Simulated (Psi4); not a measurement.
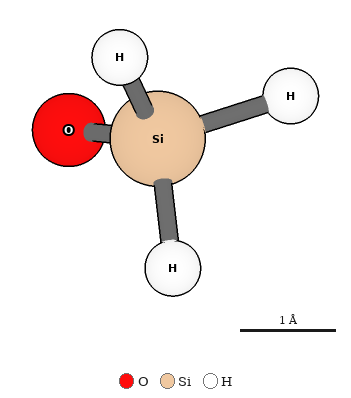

*The input geometry (ball-and-stick view, seen at a tilt).*

## Property calculation, with input and output: SiH₃O

The run: property calculation of SiH₃O, multiplicity 2, SMILES [O][SiH3]. Method and program: PBE/6-311+G**, UKS (Psi4 1.11).

The geometry comes from this level: GFN2-xTB.

**The input (input.dat)**
```
memory 1600 mb

molecule m {
  0 2
  O     -1.416610     0.267850     0.690210
  Si    -0.065850     0.007840     0.019870
  H     -0.120650    -0.242400    -1.447490
  H      0.685890    -1.159260     0.572930
  H      0.917210     1.125960     0.164480
  units angstrom
  symmetry c1
}

set {
  basis                6-311+G**
  reference            uks
  puream               true
  scf_type             pk
  dft_radial_points    99
  dft_spherical_points 590
  d_convergence        0.0001
  e_convergence        0.0001
  maxiter              150
}

e, wfn = energy("pbe", return_wfn=True)
oeprop(wfn, "DIPOLE", "QUADRUPOLE", "MULLIKEN_CHARGES", "LOWDIN_CHARGES")
```

Hardware: 1 thread of Intel Xeon (Sapphire Rapids), 16 GiB of memory available, shared host.

Run as:
```bash
psi4 -i input.dat -o output.dat -n 1
```

**Output**
```
Psi4 1.11 release

   => Loading Basis Set <=

    Name: 6-311+G**
    Role: ORBITAL
    Keyword: BASIS

         ---------------------------------------------------------
                                   SCF
                              UKS Reference
                        1 Threads,   1525 MiB Core
         ---------------------------------------------------------

  ==> Geometry <==

    Molecular point group: c1
    Full point group: C1

    Geometry (in Angstrom), charge = 0, multiplicity = 2:

       Center              X                  Y                   Z               Mass
    ------------   -----------------  -----------------  -----------------  -----------------
         O           -0.927055120325     0.177932111142     0.458695116839    15.994914619570
         SI           0.423704879675    -0.082077888858    -0.211644883161    27.976926534650
         H            0.368904879675    -0.332317888858    -1.679004883161     1.007825032230
         H            1.175444879675    -1.249177888858     0.341415116839     1.007825032230
         H            1.406764879675     1.036042111142    -0.067034883161     1.007825032230

  Running in c1 symmetry.

  Rotational constants: A =      3.02907  B =      0.55249  C =      0.55102 [cm^-1]
  Rotational constants: A =  90809.23448  B =  16563.19029  C =  16519.15602 [MHz]
  Nuclear repulsion =   59.280886739717808

  Charge       = 0
  Multiplicity = 2
  Electrons    = 25
  Nalpha       = 13
  Nbeta        = 12

  ==> Algorithm <==

  SCF Algorithm Type is PK.
  DIIS enabled.
  MOM disabled.
  Fractional occupation disabled.
  Guess Type is SAD.
  Energy threshold   = 1.00e-04
  Density threshold  = 1.00e-04
  Integral threshold = 1.00e-12

  ==> Primary Basis <==

  Basis Set: 6-311+G**
    Blend: 6-311+G**
    Number of shells: 36
    Number of basis functions: 70
    Number of Cartesian functions: 72
    Spherical Harmonics?: true
    Max angular momentum: 2

  ==> DFT Potential <==

   => LibXC <=

    Version 7.1.2

   => Composite Functional: PBE <=

    PBE GGA Exchange-Correlation Functional

    Deriv               =              1
    GGA                 =           TRUE
    Meta                =          FALSE

    Exchange Hybrid     =          FALSE
    MP2 Hybrid          =          FALSE

   => Exchange Functionals <=

    1.0000     XC_GGA_X_PBE

   => Correlation Functionals <=

    1.0000     XC_GGA_C_PBE

   => LibXC Density Thresholds  <==

    XC_GGA_C_PBE:  1.00E-12
    XC_GGA_X_PBE:  1.00E-15

   => Molecular Quadrature <=

    Radial Scheme          =       TREUTLER
    Pruning Scheme         =           NONE
    Nuclear Scheme         =       TREUTLER

    Blocking Scheme        =         OCTREE
    BS radius alpha        =              1
    Pruning alpha          =              1
    Radial Points          =             99
    Spherical Points       =            590
    Total Points           =         282526
    Total Blocks           =           2108
    Max Points             =            256
    Max Functions          =             70
    Weights Tolerance      =       1.00E-15

  ==> Integral Setup <==

  Using in-core PK algorithm.
   Calculation information:
      Number of atoms:                   5
      Number of AO shells:              36
      Number of primitives:             62
      Number of atomic orbitals:        72
      Number of basis functions:        70

      Integral cutoff                 1.00e-12
      Number of threads:                 1

  Performing in-core PK
  Using 6177710 doubles for integral storage.
  We computed 217083 shell quartets total.
  Whereas there are 222111 unique shell quartets.

  ==> DiskJK: Disk-Based J/K Matrices <==

    J tasked:                  Yes
    K tasked:                   No
    wK tasked:                  No
    Memory [MiB]:              658
    Schwarz Cutoff:          1E-12

  Cached 100.0% of DFT collocation blocks in 0.474 [GiB].

  Minimum eigenvalue in the overlap matrix is 2.4642476425E-03.
  Reciprocal condition number of the overlap matrix is 4.0390502784E-04.
    Using symmetric orthogonalization.

  ==> Pre-Iterations <==

  SCF Guess: Superposition of Atomic Densities via on-the-fly atomic UHF (no occupation information).

   -------------------------
    Irrep   Nso     Nmo
   -------------------------
     A         70      70
   -------------------------
    Total      70      70
   -------------------------

  ==> Iterations <==

                        Total Energy        Delta E     RMS |[F,P]|

   @UKS iter SAD:  -365.88153550247961   -3.65882e+02   0.00000e+00
   @UKS iter   1:  -365.88748551582103   -5.95001e-03   1.31795e-02 DIIS/ADIIS
   @UKS iter   2:  -359.66064876075154    6.22684e+00   3.58854e-02 DIIS/ADIIS
   @UKS iter   3:  -366.18171721809165   -6.52107e+00   4.67621e-03 DIIS/ADIIS
   @UKS iter   4:  -366.19843899193222   -1.67218e-02   3.51212e-03 DIIS/ADIIS
   @UKS iter   5:  -366.22988409247500   -3.14451e-02   1.40040e-03 DIIS/ADIIS
   @UKS iter   6:  -366.23497566932724   -5.09158e-03   4.30359e-04 DIIS/ADIIS
   @UKS iter   7:  -366.23543840308628   -4.62734e-04   1.57608e-04 DIIS/ADIIS
   @UKS iter   8:  -366.23551547342265   -7.70703e-05   5.25971e-05 DIIS
  Energy and wave function converged.

  ==> Post-Iterations <==

   Electrons on quadrature grid:
      Nalpha   =   13.0000000576 ; deviation = 5.759e-08
      Nbeta    =   12.0000000282 ; deviation = 2.824e-08
      Ntotal   =   25.0000000858 ; deviation = 8.582e-08

   @Spin Contamination Metric:   4.196484287E-03
   @S^2 Expected:                7.500000000E-01
   @S^2 Observed:                7.541964843E-01
   @S   Expected:                5.000000000E-01
   @S   Observed:                5.000000000E-01

    Orbital Energies [Eh]
    ---------------------

    Alpha Occupied:

       1A    -65.410845     2A    -18.784101     3A     -5.074241
       4A     -3.484973     5A     -3.484510     6A     -3.482422
       7A     -0.921061     8A     -0.497798     9A     -0.389075
      10A     -0.359966    11A     -0.351484    12A     -0.314041
      13A     -0.276104

    Alpha Virtual:

      14A     -0.030130    15A     -0.009333    16A      0.022464
      17A      0.027674    18A      0.033137    19A      0.041072
      20A      0.068291    21A      0.098245    22A      0.164344
      23A      0.173311    24A      0.195423    25A      0.232417
      26A      0.233699    27A      0.240326    28A      0.314230
      29A      0.314781    30A      0.329551    31A      0.398598
      32A      0.514542    33A      0.515155    34A      0.519698
      35A      0.759795    36A      0.777990    37A      0.936221
      38A      0.964037    39A      0.993088    40A      0.995556
      41A      1.106322    42A      1.111179    43A      1.161353
      44A      1.190338    45A      1.328838    46A      1.342202
      47A      1.356245    48A      1.495470    49A      1.511707
      50A      1.631963    51A      1.804957    52A      1.970347
      53A      2.007824    54A      2.429168    55A      2.463384
      56A      2.583660    57A      2.688454    58A      2.690471
      59A      2.804505    60A      2.847625    61A      3.346650
      62A      4.778159    63A      4.828627    64A      4.942392
      65A      5.565210    66A     11.193574    67A     11.202784
      68A     11.385245    69A     49.391291    70A    140.467243

    Beta Occupied:

       1A    -65.411103     2A    -18.767713     3A     -5.074543
       4A     -3.485369     5A     -3.484864     6A     -3.482789
       7A     -0.882434     8A     -0.486843     9A     -0.349036
      10A     -0.347224    11A     -0.339539    12A     -0.263348

    Beta Virtual:

      13A     -0.255667    14A     -0.027192    15A     -0.006037
      16A      0.027678    17A      0.029105    18A      0.039682
      19A      0.042858    20A      0.070192    21A      0.104738
      22A      0.175920    23A      0.177489    24A      0.198285
      25A      0.236737    26A      0.237953    27A      0.241066
      28A      0.318141    29A      0.323813    30A      0.332293
      31A      0.406587    32A      0.515296    33A      0.519671
      34A      0.521661    35A      0.772134    36A      0.779936
      37A      0.946222    38A      1.003574    39A      1.005019
      40A      1.012966    41A      1.108953    42A      1.112036
      43A      1.163074    44A      1.207459    45A      1.350842
      46A      1.358740    47A      1.371399    48A      1.514685
      49A      1.519538    50A      1.648030    51A      1.821994
      52A      1.993590    53A      2.013699    54A      2.457312
      55A      2.478214    56A      2.598548    57A      2.744394
      58A      2.751842    59A      2.857315    60A      2.860537
      61A      3.372465    62A      4.845330    63A      4.863420
      64A      4.958510    65A      5.565305    66A     11.193554
      67A     11.202285    68A     11.385464    69A     49.409469
      70A    140.466930

    Final Occupation by Irrep:
              A
    DOCC [    12 ]
    SOCC [     1 ]
    NA   [    13 ]
    NB   [    12 ]

  @UKS Final Energy:  -366.23551547342265

   => Energetics <=

    Nuclear Repulsion Energy =             59.2808867397178076
    One-Electron Energy =                -624.2352045507625462
    Two-Electron Energy =                 229.0966248791990552
    DFT Exchange-Correlation Energy =     -30.3778225415770251
    Empirical Dispersion Energy =           0.0000000000000000
    VV10 Nonlocal Energy =                  0.0000000000000000
    Total Energy =                       -366.2355154734226517

  UHF NO Occupations:
  HONO-2 :   11  A 1.9996962
  HONO-1 :   12  A 1.9986610
  HONO-0 :   13  A 1.0000000
  LUNO+0 :   14  A 0.0013390
  LUNO+1 :   15  A 0.0003038
  LUNO+2 :   16  A 0.0002055
  LUNO+3 :   17  A 0.0001497

Computation Completed

Properties will be evaluated at   0.000000,   0.000000,   0.000000 [a0]

Properties computed using the SCF density matrix

 Multipole Moments:

 ------------------------------------------------------------------------------------
     Multipole            Electronic (a.u.)      Nuclear  (a.u.)        Total (a.u.)
 ------------------------------------------------------------------------------------

 L = 1.  Multiply by 2.5417464519 to convert [e a0] to [Debye]
 Dipole X            :         -2.0037722            2.7713627            0.7675905
 Dipole Y            :          0.4557888           -0.5122806           -0.0564918
 Dipole Z            :          1.1304520           -1.3192028           -0.1887509
 Magnitude           :                                                    0.7924729

 ------------------------------------------------------------------------------------

	total time  =          8 seconds =       0.13 minutes

Properties will be evaluated at   0.000000,   0.000000,   0.000000 [a0]
OEProp: No title given, name of density matrix used for the following properties is 'SCF alpha density'

 Multipole Moments:

 ------------------------------------------------------------------------------------
     Multipole            Electronic (a.u.)      Nuclear  (a.u.)        Total (a.u.)
 ------------------------------------------------------------------------------------

 L = 1.  Multiply by 2.5417464519 to convert [e a0] to [Debye]
 Dipole X            :         -2.0037722            2.7713627            0.7675905
 Dipole Y            :          0.4557888           -0.5122806           -0.0564918
 Dipole Z            :          1.1304520           -1.3192028           -0.1887509
 Magnitude           :                                                    0.7924729

 L = 2.  Multiply by 1.3450342976 to convert [e a0^2] to [Debye ang]
 Quadrupole XX       :        -61.9398102           46.0151702          -15.9246400
 Quadrupole XY       :          7.4631487           -6.9277373            0.5354115
 Quadrupole XZ       :         18.4696243          -17.7471766            0.7224477
 Quadrupole YY       :        -25.2407052           11.0412234          -14.1994818
 Quadrupole YZ       :         -3.7347633            3.4216373           -0.3131261
 Quadrupole ZZ       :        -34.8111233           18.7496432          -16.0614802
 Traceless XX        :        -21.2759306           20.7464913           -0.5294393
 Traceless YY        :         15.4231744          -14.2274555            1.1957188
 Traceless ZZ        :          5.8527562           -6.5190358           -0.6662795

 ------------------------------------------------------------------------------------
  Mulliken Charges: (a.u.)
   Center  Symbol    Alpha    Beta     Spin     Total
       1     O     4.51935  3.79009  0.72926 -0.30944
       2    SI     6.73373  6.78055 -0.04682  0.48571
       3     H     0.54583  0.54816 -0.00233 -0.09399
       4     H     0.59383  0.45817  0.13567 -0.05200
       5     H     0.60725  0.42302  0.18423 -0.03028

   Total alpha = 13.00000, Total beta = 12.00000, Total charge = -0.00000

  Lowdin Charges: (a.u.)
   Center  Symbol    Alpha    Beta     Spin     Total
       1     O     4.57046  3.85938  0.71108 -0.42984
       2    SI     6.71473  6.68961  0.02512  0.59566
       3     H     0.55023  0.55165 -0.00141 -0.10188
       4     H     0.57833  0.46584  0.11248 -0.04417
       5     H     0.58625  0.43352  0.15273 -0.01977

  Total alpha = 13.00000, Total beta = 12.00000, Total charge =  0.00000

    Psi4 run time: 0:00:07.74
```

**Key numbers**

```csv
quantity,value
outcome,converged
total energy,−366.235515 hartree
basis functions,70
⟨S²⟩,0.754
dipole moment,2.01 D
wall time,9 s
peak memory,0.75 GiB
```
